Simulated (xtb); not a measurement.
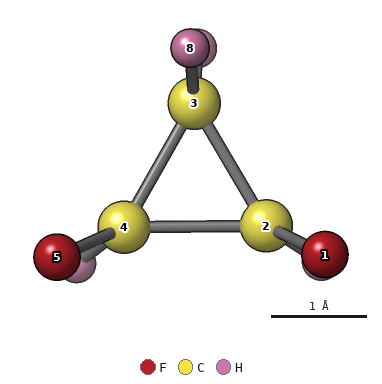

The structure (ball-and-stick view, seen at a tilt; atoms are numbered from 1 in the order of the input).

# Run report: C₃H₄F₂, calculation of the molecule and its ions

- system: C₃H₄F₂
- method: GFN2-xTB (xtb 6.7.1)

The geometry was optimised with GFN2-xTB.

### Output
```
* xtb version 6.7.1
   ID    Z sym.   atoms
    1    9 f      1, 5
    2    6 c      2-4
    3    1 h      6-9

           -------------------------------------------------
          |                Calculation Setup                |
           -------------------------------------------------

          program call               : xtb coord --acc 1000 --gfn2 --vipea -P 1
          coordinate file            : coord
          omp threads                :                     1

           -------------------------------------------------
          |                 G F N 2 - x T B                 |
           -------------------------------------------------

      * Hamiltonian:
        H0-scaling (s, p, d)           1.850000    2.230000    2.230000
        zeta-weighting                 0.500000
      * Dispersion:
        s8                             2.700000
        a1                             0.520000
        a2                             5.000000
        s9                             5.000000
      * Repulsion:
        kExp                           1.500000    1.000000
        rExp                           1.000000
      * Coulomb:
        alpha                          2.000000
        third order                    shell-resolved
        anisotropic                    true
        a3                             3.000000
        a5                             4.000000
        cn-shift                       1.200000
        cn-exp                         4.000000
        max-rad                        5.000000

          ...................................................
          :                      SETUP                      :
          :.................................................:
          :  # basis functions                  24          :
          :  # atomic orbitals                  24          :
          :  # shells                           14          :
          :  # electrons                        30          :
          :  max. iterations                   250          :
          :  Hamiltonian                  GFN2-xTB          :
          :  restarted?                      false          :
          :  GBSA solvation                  false          :
          :  PC potential                    false          :
          :  electronic temp.          300.0000000     K    :
          :  accuracy                 1000.0000000          :
          :  -> integral cutoff          0.2000000E+02      :
          :  -> integral neglect         0.1000000E-04      :
          :  -> SCF convergence          0.1000000E-02 Eh   :
          :  -> wf. convergence          0.1000000E+00 e    :
          :  Broyden damping             0.4000000          :
          :  net charge                          0          :
          :  unpaired electrons                  0          :
          ...................................................

 iter      E             dE          RMSdq      gap      omega  full diag
   1    -18.0052955 -0.180053E+02  0.388E+00    9.44       0.0  T
   2    -18.0264570 -0.211615E-01  0.215E+00    9.19       1.0  T
   3    -18.0269799 -0.522903E-03  0.890E-01    9.27       1.0  T
   4    -18.0277517 -0.771717E-03  0.165E-01    9.38       1.0  T

   *** convergence criteria satisfied after 4 iterations ***

         #    Occupation            Energy/Eh            Energy/eV
      -------------------------------------------------------------
         1        2.0000           -0.8254934             -22.4628
       ...           ...                  ...                  ...
         9        2.0000           -0.5386017             -14.6561
        10        2.0000           -0.5328749             -14.5003
        11        2.0000           -0.5022163             -13.6660
        12        2.0000           -0.4982615             -13.5584
        13        2.0000           -0.4826449             -13.1334
        14        2.0000           -0.4495390             -12.2326
        15        2.0000           -0.4350819             -11.8392 (HOMO)
        16                         -0.0903712              -2.4591 (LUMO)
        17                         -0.0103040              -0.2804
        18                          0.0375422               1.0216
        19                          0.0777053               2.1145
        20                          0.1454808               3.9587
       ...                                ...                  ...
        24                          0.3069615               8.3528
      -------------------------------------------------------------
                  HL-Gap            0.3447107 Eh            9.3801 eV
             Fermi-level           -0.2627265 Eh           -7.1492 eV

 SCC (total)                   0 d,  0 h,  0 min,  0.007 sec
 SCC setup                      ...        0 min,  0.000 sec (  1.911%)
 Dispersion                     ...        0 min,  0.000 sec (  0.921%)
 classical contributions        ...        0 min,  0.000 sec (  2.021%)
 integral evaluation            ...        0 min,  0.001 sec ( 16.560%)
 iterations                     ...        0 min,  0.003 sec ( 36.623%)
 molecular gradient             ...        0 min,  0.003 sec ( 38.583%)
 printout                       ...        0 min,  0.000 sec (  3.144%)

         :::::::::::::::::::::::::::::::::::::::::::::::::::::
         ::                     SUMMARY                     ::
         :::::::::::::::::::::::::::::::::::::::::::::::::::::
         :: total energy             -17.888179361733 Eh    ::
         :: gradient norm              0.002070106957 Eh/a0 ::
         :: HOMO-LUMO gap              9.380055888348 eV    ::
         ::.................................................::
         :: SCC energy               -18.027750569972 Eh    ::
         :: -> isotropic ES            0.025464343198 Eh    ::
         :: -> anisotropic ES          0.001128007948 Eh    ::
         :: -> anisotropic XC         -0.005146379419 Eh    ::
         :: -> dispersion             -0.003489549607 Eh    ::
         :: repulsion energy           0.139571208240 Eh    ::
         :: add. restraining           0.000000000000 Eh    ::
         :: total charge              -0.000000000000 e     ::
         :::::::::::::::::::::::::::::::::::::::::::::::::::::

           -------------------------------------------------
          |        vertical delta SCC IP calculation        |
           -------------------------------------------------

 iter      E             dE          RMSdq      gap      omega  full diag
   1    -17.4338503 -0.174339E+02  0.242E+00    9.38       0.0  T
   2    -17.4551049 -0.212546E-01  0.156E+00    9.30       1.0  T
   3    -17.4581899 -0.308504E-02  0.893E-01    9.42       1.0  T
   4    -17.4589912 -0.801277E-03  0.389E-01    9.39       1.0  T
   5    -17.4591453 -0.154096E-03  0.112E-01    9.37       1.0  T
     SCC iter.                  ...        0 min,  0.003 sec
     gradient                   ...        0 min,  0.003 sec
------------------------------------------------------------------------
empirical IP shift (eV):    4.8455
delta SCC IP (eV):   10.6271
------------------------------------------------------------------------
           -------------------------------------------------
          |        vertical delta SCC EA calculation        |
           -------------------------------------------------

 iter      E             dE          RMSdq      gap      omega  full diag
   1    -17.8573617 -0.178574E+02  0.386E+00    2.34       0.0  T
   2    -17.9698658 -0.112504E+00  0.263E+00    1.50       1.0  T
   3    -17.9728411 -0.297522E-02  0.175E+00    1.50       1.0  T
   4    -17.9740850 -0.124396E-02  0.438E-01    1.52       1.0  T
   5    -17.9741407 -0.556628E-04  0.108E-01    1.50       1.0  T
   6    -17.9741493 -0.857249E-05  0.291E-02    1.50       1.1  T
     SCC iter.                  ...        0 min,  0.003 sec
     gradient                   ...        0 min,  0.003 sec
------------------------------------------------------------------------
empirical EA shift (eV):    4.8455
delta SCC EA (eV):   -6.3041
------------------------------------------------------------------------
           -------------------------------------------------
          |                Property Printout                |
           -------------------------------------------------

    * Orbital Energies and Occupations

         #    Occupation            Energy/Eh            Energy/eV
      -------------------------------------------------------------
         1        2.0000           -0.5833688             -15.8743
       ...           ...                  ...                  ...
         4        2.0000           -0.3574243              -9.7260
         5        2.0000           -0.3508414              -9.5469
         6        2.0000           -0.3267556              -8.8915
         7        2.0000           -0.3098087              -8.4303
         8        2.0000           -0.2958185              -8.0496
         9        2.0000           -0.2880027              -7.8370
        10        2.0000           -0.2841108              -7.7310
        11        2.0000           -0.2589302              -7.0458
        12        2.0000           -0.2520053              -6.8574
        13        2.0000           -0.2391498              -6.5076
        14        2.0000           -0.1778879              -4.8406
        15        2.0000           -0.1657930              -4.5115
        16        1.0000            0.1973464               5.3701 (HOMO)
        17                          0.2524087               6.8684 (LUMO)
        18                          0.3015091               8.2045
        19                          0.3351090               9.1188
        20                          0.3971186              10.8061
        21                          0.4905094              13.3474
        22                          0.5198195              14.1450
        23                          0.5559523              15.1282
        24                          0.5669576              15.4277
      -------------------------------------------------------------
                  HL-Gap            0.0550623 Eh            1.4983 eV
             Fermi-level            0.1203271 Eh            3.2743 eV

     #   Z          covCN         q      C6AA      α(0)
     1   9 f        0.784    -0.326    12.617     4.196
     2   6 c        3.663     0.046    20.063     6.425
     3   6 c        3.806    -0.173    23.860     6.954
     4   6 c        3.663     0.046    20.063     6.425
     5   9 f        0.784    -0.326    12.617     4.196
     6   1 h        0.925    -0.079     4.889     3.458
     7   1 h        0.926    -0.072     4.674     3.381
     8   1 h        0.926    -0.038     3.802     3.049
     9   1 h        0.925    -0.079     4.890     3.458

 Mol. C6AA /au·bohr⁶  :        858.992151
 Mol. C8AA /au·bohr⁸  :      17644.183192
 Mol. α(0) /au        :         41.542046

Wiberg/Mayer (AO) data.
largest (>0.10) Wiberg bond orders for each atom

 ---------------------------------------------------------------------------
     #   Z sym  total        # sym  WBO       # sym  WBO       # sym  WBO
 ---------------------------------------------------------------------------
     1   9 f    0.947 --     2 c    0.885
     2   6 c    3.502 --     6 h    0.963     1 f    0.885     4 c    0.815
                             3 c    0.810
     3   6 c    3.620 --     8 h    0.979     7 h    0.978     2 c    0.810
                             4 c    0.810
     4   6 c    3.502 --     9 h    0.963     5 f    0.885     2 c    0.815
                             3 c    0.810
     5   9 f    0.947 --     4 c    0.885
     6   1 h    0.994 --     2 c    0.963
     7   1 h    0.995 --     3 c    0.978
     8   1 h    0.999 --     3 c    0.979
     9   1 h    0.994 --     4 c    0.963
 ---------------------------------------------------------------------------

Topologies differ in total number of bonds
Writing topology from bond orders to xtbtopo.mol

molecular dipole:
                 x           y           z       tot (Debye)
 q only:        0.792      -0.410       0.629
   full:        0.889      -0.426       0.803       3.231
molecular quadrupole (traceless):
                xx          xy          yy          xz          yz          zz
 q only:       -1.675      -0.658      -0.786      -0.675       2.227       2.461
  q+dip:       -2.531      -0.614      -1.118      -1.025       3.182       3.649
   full:       -2.394      -0.695      -1.260      -0.670       2.934       3.654

           -------------------------------------------------
          | TOTAL ENERGY              -17.834576966797 Eh   |
          | GRADIENT NORM               0.314980619142 Eh/α |
          | HOMO-LUMO GAP               1.498321262762 eV   |
           -------------------------------------------------

------------------------------------------------------------------------
------------------------------------------------------------------------
 total:
 *  cpu-time:     0 d,  0 h,  0 min,  0.042 sec
 * ratio c/w:     0.975 speedup
 SCF:
 *  cpu-time:     0 d,  0 h,  0 min,  0.021 sec
 * ratio c/w:     0.970 speedup
```

### Standard error
```
normal termination of xtb
```

This output came from the following input.

### The input (coord)
```
$coord
     -0.258741300984      3.096599714118     -1.904560474704  f
      0.413585459636      1.567395539548      0.040024399320  c
      1.090447562954     -1.118415509599     -0.555447199811  c
     -1.323734253039     -0.536020815250      0.807971301845  c
     -3.528175366460     -0.861847393658     -0.459354626374  f
      1.419448881251      2.634259320467      1.469167575590  h
      2.618196648408     -2.012898473429      0.450699680723  h
      0.900813546348     -1.674958750562     -2.508819300314  h
     -1.569757697204     -0.984906358894      2.790501876451  h
$end
```

### File .CHRG
```
0
```

### File .UHF
```
0
```

Launch command:
```bash
xtb coord --acc 1000 --gfn2 --vipea -P 1 > out.txt 2> xtb.err
```

### Results in brief

```tsv
quantity	value
outcome	converged
electrons treated	30
total energy	−17.888179 hartree
dispersion energy	−0.003490 hartree
basis functions	24
hardware	1 thread of Intel Xeon @ 2.50GHz (Skylake/Cascade Lake), 189 GiB of memory available, shared host
peak memory	0.071 GiB
```

### Notes

Settings noted for this run: method = gfn2-xtb; task = vipea; x = {"accuracy": 1000}; geo = {"prev": "A"}. These settings are looser than, or depart from, a standard set-up, so the numbers are not reference values for this system.
